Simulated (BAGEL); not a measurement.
# C3H4O2 (SMILES OC#CCO) at HF/3-21G (density fitting with qzvpp-jkfit)

Aim: the energy change on altering one bond length of C3H4O2 at HF/3-21G (density fitting with qzvpp-jkfit), from 2 runs. 

The calculation is run with BAGEL 1.2.2.

1 further run of the same task is left out (set aside as unsound or not needed).

## 1. Starting point

C3H4O2: 9 atoms, total charge 0, spin state singlet. As SMILES, `OC#CCO`. The shape is that of a PBE0-D4/def2-TZVP optimisation. This is one conformer, not always the lowest.

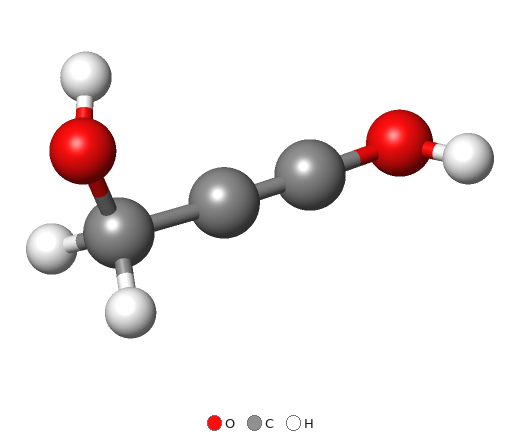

Viewed from a chosen angle; oxygen red, carbon grey, hydrogen white.

## 2. A single-point energy at HF/3-21G (density fitting with qzvpp-jkfit)

Input file hf.json:

```json
{ "bagel" : [

{
  "title" : "molecule",
  "basis" : "3-21g",
  "df_basis" : "qzvpp-jkfit",
  "angstrom" : true,
  "geometry" : [
    { "atom" : "O", "xyz" : [    1.380700,    2.217400,   -0.850100 ] },
    { "atom" : "C", "xyz" : [    0.833700,    1.125300,   -0.397500 ] },
    { "atom" : "C", "xyz" : [    0.340300,    0.089800,   -0.043000 ] },
    { "atom" : "C", "xyz" : [   -0.291600,   -1.159000,    0.359700 ] },
    { "atom" : "O", "xyz" : [   -1.703500,   -1.099200,    0.411300 ] },
    { "atom" : "H", "xyz" : [    1.459700,    2.867600,   -0.142100 ] },
    { "atom" : "H", "xyz" : [    0.033500,   -1.435800,    1.365700 ] },
    { "atom" : "H", "xyz" : [    0.043400,   -1.958300,   -0.316000 ] },
    { "atom" : "H", "xyz" : [   -2.007700,   -0.693900,   -0.405200 ] }
  ]
},
{ "title" : "hf" },
{ "title" : "print", "file" : "orbitals.molden", "orbitals" : true }

]}
```

Launch:

```console
BAGEL_NUM_THREADS=1 BAGEL hf.json > hf.out
```

The log of the run:

```text
* using 1 threads per process

  ===============================================================
  ===============================================================

  *** Geometry ***

  { "atom" : "O", "xyz" : [      2.609145,      4.190279,     -1.606456 ] },
  { "atom" : "C", "xyz" : [      1.575465,      2.126509,     -0.751166 ] },
  { "atom" : "C", "xyz" : [      0.643074,      0.169697,     -0.081258 ] },
  { "atom" : "C", "xyz" : [     -0.551044,     -2.190193,      0.679734 ] },
  { "atom" : "O", "xyz" : [     -3.219148,     -2.077187,      0.777244 ] },
  { "atom" : "H", "xyz" : [      2.758433,      5.418979,     -0.268530 ] },
  { "atom" : "H", "xyz" : [      0.063306,     -2.713269,      2.580799 ] },
  { "atom" : "H", "xyz" : [      0.082014,     -3.700651,     -0.597153 ] },
  { "atom" : "H", "xyz" : [     -3.794003,     -1.311281,     -0.765717 ] },

  Number of auxiliary basis functions:      451

  Since a DF basis is specified, we compute 2- and 3-index integrals:
    o Being stored without compression. Storage requirement is 0.010 GB

  Number of basis functions:       53
  Number of electrons      :       38

    * METHOD: MOLECULE                             0.14

  *** RHF ***

  === Nuclear Repulsion ===
   151.0115707533

      * DIIS with orbital gradients will be used.

  === RHF iteration (3-21g) ===
      0       -263.94530889          0.02386820           0.03
      1       -264.05236383          0.01165828           0.03
      2       -264.07711505          0.00205033           0.03
      3       -264.07840848          0.00047765           0.03
      4       -264.07846922          0.00017606           0.03
      5       -264.07848126          0.00007581           0.03
      6       -264.07848358          0.00002804           0.03
      7       -264.07848426          0.00001243           0.03
      8       -264.07848442          0.00000605           0.03
      9       -264.07848446          0.00000302           0.03
     10       -264.07848446          0.00000085           0.03
     11       -264.07848446          0.00000049           0.03
     12       -264.07848446          0.00000014           0.03
     13       -264.07848446          0.00000004           0.03
     14       -264.07848446          0.00000001           0.03
     15       -264.07848446          0.00000001           0.03
    * SCF iteration converged.

    * Permanent dipole moment:
           (   -0.429974,    -0.631077,    -0.093592) a.u.

    * METHOD: HF                                   0.63

    * METHOD: PRINT                                0.01

  ===============================================================
```

Wall time 0.95 s (1 thread of Arm Neoverse V2, shared host).

## 3. The distorted shape

Input file input.json:

```json
{ "bagel": [

{
  "title": "molecule",
  "basis": "3-21g",
  "df_basis": "qzvpp-jkfit",
  "angstrom": true,
  "geometry": [
    { "atom": "O", "xyz": [       1.454727,       2.372761,      -0.903287 ] },
    { "atom": "C", "xyz": [       0.907727,       1.280661,      -0.450687 ] },
    { "atom": "C", "xyz": [       0.340300,       0.089800,      -0.043000 ] },
    { "atom": "C", "xyz": [      -0.291600,      -1.159000,       0.359700 ] },
    { "atom": "O", "xyz": [      -1.703500,      -1.099200,       0.411300 ] },
    { "atom": "H", "xyz": [       1.533727,       3.022961,      -0.195287 ] },
    { "atom": "H", "xyz": [       0.033500,      -1.435800,       1.365700 ] },
    { "atom": "H", "xyz": [       0.043400,      -1.958300,      -0.316000 ] },
    { "atom": "H", "xyz": [      -2.007700,      -0.693900,      -0.405200 ] }
  ]
},

{
  "title": "hf"
},

{
  "title": "print",
  "file": "orbitals.molden",
  "orbitals": true
}

]}
```

Launch:

```console
BAGEL_NUM_THREADS=1 BAGEL input.json > input.out
```

The log of the run:

```text
* using 1 threads per process

  ===============================================================
  ===============================================================

  *** Geometry ***

  { "atom" : "O", "xyz" : [      2.749036,      4.483868,     -1.706965 ] },
  { "atom" : "C", "xyz" : [      1.715355,      2.420099,     -0.851675 ] },
  { "atom" : "C", "xyz" : [      0.643074,      0.169697,     -0.081258 ] },
  { "atom" : "C", "xyz" : [     -0.551044,     -2.190193,      0.679734 ] },
  { "atom" : "O", "xyz" : [     -3.219148,     -2.077187,      0.777244 ] },
  { "atom" : "H", "xyz" : [      2.898324,      5.712568,     -0.369039 ] },
  { "atom" : "H", "xyz" : [      0.063306,     -2.713269,      2.580799 ] },
  { "atom" : "H", "xyz" : [      0.082014,     -3.700651,     -0.597153 ] },
  { "atom" : "H", "xyz" : [     -3.794003,     -1.311281,     -0.765717 ] },

  Number of auxiliary basis functions:      451

  Since a DF basis is specified, we compute 2- and 3-index integrals:
    o Being stored without compression. Storage requirement is 0.010 GB

  Number of basis functions:       53
  Number of electrons      :       38

    * METHOD: MOLECULE                             0.14

  *** RHF ***

  === Nuclear Repulsion ===
   146.5649419629

      * DIIS with orbital gradients will be used.

  === RHF iteration (3-21g) ===
      0       -263.87267104          0.02458257           0.03
      1       -263.97882447          0.01378267           0.03
      2       -264.01315424          0.00298377           0.03
      3       -264.01514572          0.00203016           0.03
      4       -264.01601090          0.00027899           0.03
      5       -264.01607787          0.00015449           0.03
      6       -264.01610336          0.00009017           0.03
      7       -264.01611579          0.00004848           0.03
      8       -264.01612009          0.00002234           0.03
      9       -264.01612053          0.00001203           0.03
     10       -264.01612062          0.00000586           0.03
     11       -264.01612063          0.00000127           0.03
     12       -264.01612063          0.00000049           0.03
     13       -264.01612063          0.00000023           0.03
     14       -264.01612063          0.00000011           0.03
     15       -264.01612063          0.00000008           0.03
     16       -264.01612063          0.00000006           0.03
     17       -264.01612063          0.00000003           0.03
     18       -264.01612063          0.00000001           0.03
     19       -264.01612063          0.00000001           0.04
    * SCF iteration converged.

    * Permanent dipole moment:
           (   -0.455852,    -0.668737,    -0.077276) a.u.

    * METHOD: HF                                   0.76

    * METHOD: PRINT                                0.01

  ===============================================================
```

It took 1.1 s on 1 thread of Arm Neoverse V2, shared host.

## 4. Outcome

Level: HF/3-21G (density fitting with qzvpp-jkfit).

| quantity | value |
| --- | --- |
| first shape: total energy | -264.07848 Eh |
| first shape: dipole moment | 1.96 D |
| first shape: HOMO energy | -10.14 eV |
| first shape: LUMO energy | 5.90 eV |
| first shape: HOMO–LUMO gap | 16.03 eV |
| distorted shape: total energy | -264.01612 Eh |
| distorted shape: dipole moment | 2.07 D |
| distorted shape: HOMO energy | -9.27 eV |
| distorted shape: LUMO energy | 4.87 eV |
| distorted shape: HOMO–LUMO gap | 14.14 eV |
| energy change with the C2–C3 bond stretched from 1.201 to 1.381 Å | 1.697 eV |

What this shows: With the C2–C3 bond stretched from 1.201 to 1.381 Å the energy rises by 1.70 eV (39 kcal/mol). The first shape isn't relaxed at this level, so the change isn't measured from a minimum.
